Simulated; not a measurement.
**BeSiSb2 (II-IV-V2 ordering on zincblende lattice): optics runs under varied settings**

Aim: run 3 optics inputs for BeSiSb2 (II-IV-V2 ordering on zincblende lattice) as typed, and read from each log whether it ends well.

Program: an electronic-structure code. Level of theory: plane waves, PAW; the settings change from run to run, as each input shows. These are calculated values, not measurements.

### 1 The structure to begin with

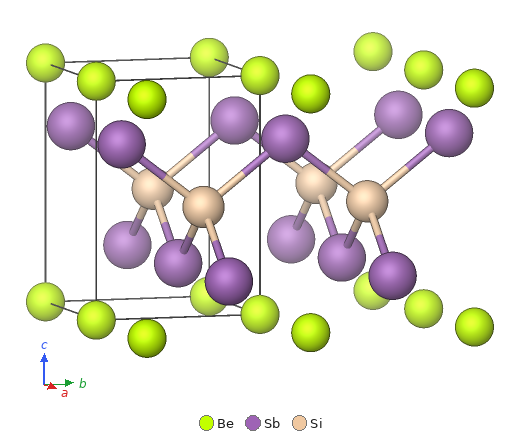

The starting structure, seen slightly off an axis (beryllium green, antimony purple, silicon light orange). 2×2×1 cells are drawn. Atoms on the faces are drawn again on the opposite ones.

Coordinates:

```
CELL_PARAMETERS angstrom
4.12185 0.00000 0.00000
0.00000 4.12185 0.00000
0.00000 0.00000 5.77921
ATOMIC_POSITIONS crystal
Be 0.00000 0.00000 0.00000
Sb 0.00000 0.50000 0.22621
Si 0.50000 0.50000 0.50000
Sb 0.50000 0.00000 0.77379
```

The cell was relaxed beforehand with r2SCAN; those runs aren't shown. No run includes spin-orbit coupling, which matters for Sb.

For scale, an earlier run with the standard settings (PBE, 6×6×4, gaussian width 0.1 eV, scissors 0 eV) gave tallest peak of ε₂: 31.3 at 3.60 eV.

### 2 Try 1

Contents of input.yaml:

```yaml
crystal:
  lattice:
    - [4.121850576, 0.0, 0.0]
    - [0.0, 4.121850576, 0.0]
    - [0.0, 0.0, 5.7792125713]
  atoms:
    - { symbol: Be, position: [0.0, 0.0, 0.0] }
    - { symbol: Sb, position: [0.0, 0.5, 0.2262088295] }
    - { symbol: Si, position: [0.5, 0.5, 0.5] }
    - { symbol: Sb, position: [0.5, 0.0, 0.7737911705] }
kpoints:
  mp_grid: { grid: [4, 4, 4] }
hamiltonian:
  xc: lda
scf:
  occupations: { method: fermi_dirac, width: 0.02 }
output:
  optics:
    e_range: [0, 10]
    de: 0.2
    sigma: 0.05
    scissors: 0
    scheme: gaussian
    drude_damping: 0.1
    bands: { spectra_wanted_up_to: 10 }
```

The run is started by

```console
> dft run input.yaml --threads 4 --pin off --max-ram 3686MiB --backend cpu --events-out ev --progress --plain --runs-dir out
```

What it wrote:

```text
Warning: RAYON_NUM_THREADS=4 ignored (pool sized by the plan → 4); use --threads N
Engine: dft, aarch64-unknown-linux-gnu
Pseudopotentials: kind: paw
Pseudopotential: Be, paw, valence charge 2, recommended cutoff 420 eV (normal), Be.paw
Pseudopotential: Sb, paw, valence charge 15, recommended cutoff 420 eV (normal), Sb.paw
Pseudopotential: Si, paw, valence charge 4, recommended cutoff 420 eV (normal), Si.paw
Functional definition: SPW92
  exchange = slater_x
  correlation = pw_c
Crystal: 4 atoms, lattice volume = 98.187 Å³
Basis set: ecut = 420 eV, 1923 PW (Γ)
Bands: 22, of which v1, the nominal top of the filled ones, is band 18 counted from 1 (17 counted from 0)
Symmetry: 8 space group operations
Space group: P-4m2 (ITA 115), of the structure as read, at distance tolerance 4.6e-5 Å
k-points: 18 of 64 (time reversal used)
Non-local potential: Be, projectors of the file, l = 0: 2, l = 1: 2, l = 2: 1
Non-local potential: Sb, projectors of the file, l = 0: 2, l = 1: 2, l = 2: 2, l = 3: 2
Non-local potential: Si, projectors of the file, l = 0: 2, l = 1: 2, l = 2: 2
PAW form: soft (Blöchl's): semilocal exchange-correlation on the pseudo side does not see the compensation charge
PAW frozen core: Be, regenerated for the run's functional, and the local potential with it (the file was generated under x = pbe(κ = 0.804, μ = 0.2195149727645171), c = pbe(β = 0.06672455060314922))
PAW frozen core: Sb, regenerated for the run's functional, and the local potential with it (the file was generated under x = pbe(κ = 0.804, μ = 0.2195149727645171), c = pbe(β = 0.06672455060314922))
PAW frozen core: Si, regenerated for the run's functional, and the local potential with it (the file was generated under x = pbe(κ = 0.804, μ = 0.2195149727645171), c = pbe(β = 0.06672455060314922))
PAW one-centre angular grid: Be, 110 points (default); XC on 64 Gauss nodes
PAW one-centre angular grid: Sb, 590 points (default); XC on 64 Gauss nodes
PAW one-centre angular grid: Si, 110 points (default); XC on 64 Gauss nodes
Initial density: superposition of atomic densities (neutral atoms: chi_scale 0, normalization atom), corrected by the library's trained network
Initial wavefunctions: pseudopotential atomic-orbital guess
Functional: x = slater, c = lda
SCF iter   1: F=—  HF=-13368.046565 eV  |F-HF|=—  |Δ(HF+E_count)|=         —  Δρ=5.97e-3  dr2=2.83e-2  ethr=1.77e-3  ⟨swp⟩=7.4  Hψ=2197  notcnv=0
preconditioner: auto → Resta (q_TF=auto, 2.308 Å⁻¹)  ε∞=4.8  [insulator: Δε(μ)=0.158 eV  Ē_g=7.728 eV  σ=0.020 eV  W_gap=0.70  n_scr=20 (ndim 8)  ℏωp=15.0 eV  f_vac=0.008  D(μ)=1.16/eV (n_scr^D=2)  ε∞_Penn≈4.8]
SCF iter   2: F=—  HF=-13368.038117 eV  |F-HF|=—  |Δ(HF+E_count)|=   8.45e-3  Δρ=3.14e-3  dr2=6.36e-3  ethr=7.87e-5  ⟨swp⟩=2.2  Hψ=632  notcnv=0
SCF iter   3: F=—  HF=-13368.036345 eV  |F-HF|=—  |Δ(HF+E_count)|=   1.77e-3  Δρ=4.39e-4  dr2=2.11e-4  ethr=1.77e-5  ⟨swp⟩=2.2  Hψ=783  notcnv=0
SCF iter   4: F=—  HF=-13368.036274 eV  |F-HF|=—  |Δ(HF+E_count)|=   7.09e-5  Δρ=1.49e-4  dr2=2.59e-5  ethr=5.86e-7  ⟨swp⟩=2.0  Hψ=718  notcnv=0
SCF iter   5: F=—  HF=-13368.036271 eV  |F-HF|=—  |Δ(HF+E_count)|=   2.90e-6  Δρ=3.05e-5  dr2=1.76e-6  ethr=7.19e-8  ⟨swp⟩=2.4  Hψ=518  notcnv=0
SCF iter   6: F=—  HF=-13368.036276 eV  |F-HF|=—  |Δ(HF+E_count)|=   4.97e-6  Δρ=9.12e-6  dr2=1.53e-7  ethr=4.88e-9  ⟨swp⟩=2.0  Hψ=485  notcnv=0
SCF iter   7: F=—  HF=-13368.036276 eV  |F-HF|=—  |Δ(HF+E_count)|=  1.96e-10  Δρ=2.30e-6  dr2=7.78e-9  ethr=4.25e-10  ⟨swp⟩=2.0  Hψ=533  notcnv=0
SCF iter   8: F=—  HF=-13368.036276 eV  |F-HF|=—  |Δ(HF+E_count)|=   1.15e-9  Δρ=4.72e-7  dr2=2.87e-10  ethr=2.16e-11  ⟨swp⟩=2.1  Hψ=550  notcnv=0
SCF iter   9: F=—  HF=-13368.036276 eV  |F-HF|=—  |Δ(HF+E_count)|=  1.64e-11  Δρ=8.94e-8  dr2=1.28e-11  ethr=1.00e-12  ⟨swp⟩=2.1  Hψ=715  notcnv=0
SCF iter  10: F=-13368.036276 eV  HF=-13368.036276 eV  |F-HF|=3.64e-12  |Δ(HF+E_count)|=  3.64e-12  Δρ=3.08e-8  dr2=1.15e-12  ethr=1.00e-12  ⟨swp⟩=2.0  Hψ=793  notcnv=0
the search or the solves at the SCF's close seem to have found levels that the self-consistency loop had missed (the run counts 1). By its estimate they hold under 1e-12 electrons; where the run keeps them, the occupations were computed again with them
SCF 1 converged in 10 iterations: F = -13368.036276 eV  dr2 = 1.15e-12
NSCF: frozen V_eff on 18 k-points
Optics k sum: 0 of 18 k-points
[...]
output.optics: what the bands over the 42 summed would add to eps1, eps2 and the energy-loss function is held between a lower and an upper bound (6 Lanczos steps). eps1, eps2 and their loss function (loss_summed_bands) are given on every row as the summed bands alone make them. Along an axis, on a row where the two bounds hold the loss function to about 1 % of the greater of itself and 0.5 % of |1/eps|, its cell (loss_completed) is given, with the completed eps1 and eps2 that it is formed of (a cell that is left empty reads nan in the table and null in the record). The two bounds hold it so along every axis on all 50 rows up to 10.000 eV. The run works to bound the rows up to 10.000 eV and no higher ones: a peak of the loss function over that energy may be left empty with no warning. To have the run work for it, set output.optics.bands.spectra_wanted_up_to to a higher energy. perfect_screening_sum, loss_f_sum_n_eff and, beside carriers, perfect_screening_limit are those of loss_summed_bands: over the bounded function the two sums would run over rows that are not all bounded, and lack what the bands left out lay past the top of the energy grid. Bounded is said of the bands left out alone, which are those that the basis at basis.ecutwfc holds: it says nothing of that cutoff, of the k-point mesh, of what the sum inside its cells errs by (eps2_relative_error), of the factors of all_electron_strengths, nor of how far the SCF is converged. The bands left out are taken at the k-points, and what their mean over the points' cells stands off that by is in neither bound: the run's estimate of it, which the test of a row counts in, is 0.03 % of |eps| at the most among the values given; where the mean stood off by over 0.5 % the points' spread read 0.1 to 3 times that
SCF converged after 10 iterations
Free energy (F): -13368.036276 eV
Harris-Foulkes:  -13368.036276 eV  (|F-HF|=3.64e-12)
Internal energy: -13368.034853 eV  (E = F + TS)
E sigma→0 (E₀):  -13368.035565 eV
Entropy (-TS):   -0.001423 eV (-0.356 meV/atom)
Fermi energy:    7.306281 eV
--- Per-component energies (eV) ---
  E_band       = -390.296038
  E_kinetic    = 476.710956
  E_local      = -3666.669022  (includes V_loc(G=0)·N_el)
  E_nonlocal   = 766.843636
  E_hartree    = 1647.575238
  E_xc         = -348.815857
  E_vxc        = -261.061620  (∫ρ·V_xc dr)
  E_paw        = -9397.760399  (= ΣΔE_a)
  E_vpaw       = -1001.270490  (= ΣTr[D̂ρ^β])
  E_aug_tail   = 0.000001  (compensation charges beyond the density's cutoff)
  E_ewald      = -2847.151671
  E_core_change = 1.232265  (= ΣΔE_core)
  E_smearing   = -0.001423  (= −TS)
  E_closure    = 0.000000  (closes the sum)
  Σ components = -13368.036276   (vs F -13368.036276, Δ=0.00e0)
--- Band table (eV; the first three rows and the last of 18) ---
  k-point 0: bands = ["-21.3753", "-21.3753", "-21.3710", "-21.3708", "-21.2758", "-21.2692", "-21.2614", "-21.2614", "-21.2437", "-21.2437", "-4.6485", "-1.9282", "0.6290", "4.3495", "4.3495", "7.0562", "7.3299", "7.3299", "7.5927", "8.3061", "9.6735", "9.6735"]
  k-point 1: bands = ["-21.3751", "-21.3751", "-21.3709", "-21.3708", "-21.2753", "-21.2697", "-21.2616", "-21.2616", "-21.2445", "-21.2429", "-4.4427", "-2.6125", "1.5920", "4.5816", "4.5816", "5.7357", "6.5314", "6.5314", "7.8172", "8.6859", "9.7907", "10.7362"]
  k-point 2: bands = ["-21.3750", "-21.3750", "-21.3709", "-21.3708", "-21.2745", "-21.2705", "-21.2618", "-21.2618", "-21.2449", "-21.2425", "-4.0659", "-3.3146", "2.8345", "4.3675", "5.0347", "5.0347", "5.7136", "5.7136", "8.1729", "8.4206", "10.4574", "11.0518"]
  k-point 17: bands = ["-21.3797", "-21.3764", "-21.3617", "-21.3617", "-21.2767", "-21.2767", "-21.2677", "-21.2579", "-21.2341", "-21.2341", "-1.9125", "-1.9125", "-0.7457", "2.8195", "2.9481", "3.7458", "3.7458", "4.2591", "10.5547", "10.9541", "10.9541", "11.1193"]
```

Wall time 14 s (4 threads of Arm Neoverse V2, shared host); peak memory 1.1 GiB.

optics.tsv begins:

```
# eps2_relative_error = 0.0050
# drude_weight_relative_error = 0.3371
# drude_damping_ev = 1e-1
# drude_plasma_energy_squared_ev2(xx yy zz xy xz yz) = 0.214931 0.214931 0.245846 0.000000 -0.000000 0.000000
# drude_plasma_energy_ev(xx yy zz) = 0.463606 0.463606 0.495829
# f_sum_n_eff(xx yy zz) = 18.672580 18.672580 18.691404 of n_electrons = 36.000000
# n_bands = 42
# n_bands_set_by = photon_energy
# valid_up_to_ev = 16.001234
```

The dielectric function from optics.tsv (yy equals xx), one row in 2 (narrow peaks fall between the rows):

```
E (eV)  ε₂ xx  ε₂ zz  ε₁ xx  ε₁ zz
  0.20   2.77   2.70  11.20  11.68
  0.60   1.90   1.85  15.75  17.45
  1.00   3.29   3.08  16.32  17.40
  1.40   4.17   4.20  17.33  19.04
  1.80   6.89  11.10  16.31  18.48
  2.20   6.50   8.18  17.45  16.75
  2.60  10.80  13.60  23.65  21.47
  3.00  21.99  20.79  19.27  15.90
  3.40  26.96  19.89  11.90  15.61
  3.80  22.46  25.18  -3.10   1.17
  4.20  17.02  20.35  -4.25  -7.88
  4.60  14.96  13.96  -3.66  -5.77
  5.00  11.02  12.54  -6.54  -9.12
  5.40   9.13   7.92  -6.46  -8.11
  5.80   6.56   5.32  -6.10  -6.41
  6.20   5.09   5.27  -5.55  -5.14
  6.60   3.65   3.25  -4.78  -5.30
  7.00   3.05   2.56  -4.15  -4.36
  7.40   2.83   2.32  -3.49  -3.49
  7.80   2.22   1.96  -3.11  -3.34
  8.20   1.94   1.64  -2.82  -2.87
  8.60   1.68   1.36  -2.57  -2.41
  9.00   1.40   1.12  -2.18  -2.10
  9.40   1.21   0.96  -2.02  -1.71
  9.80   0.95   1.05  -1.77  -1.62
```

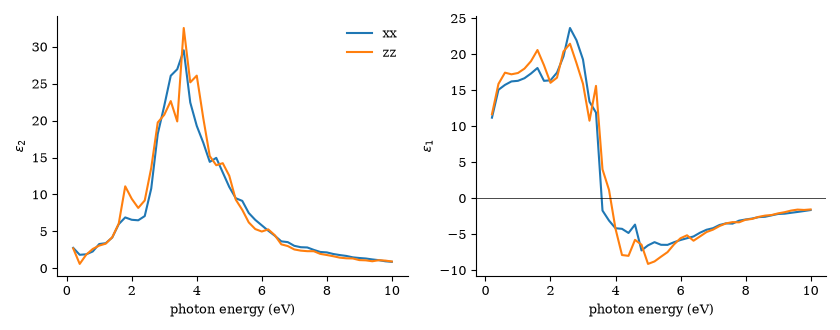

ε₂ and ε₁ against photon energy, from the bands summed.

Tallest peaks of ε₂ (mean of the periodic axes): 8.3 at 1.80 eV, 24.9 at 3.20 eV, 30.5 at 3.60 eV.

(Continued in part 2 of 2.)
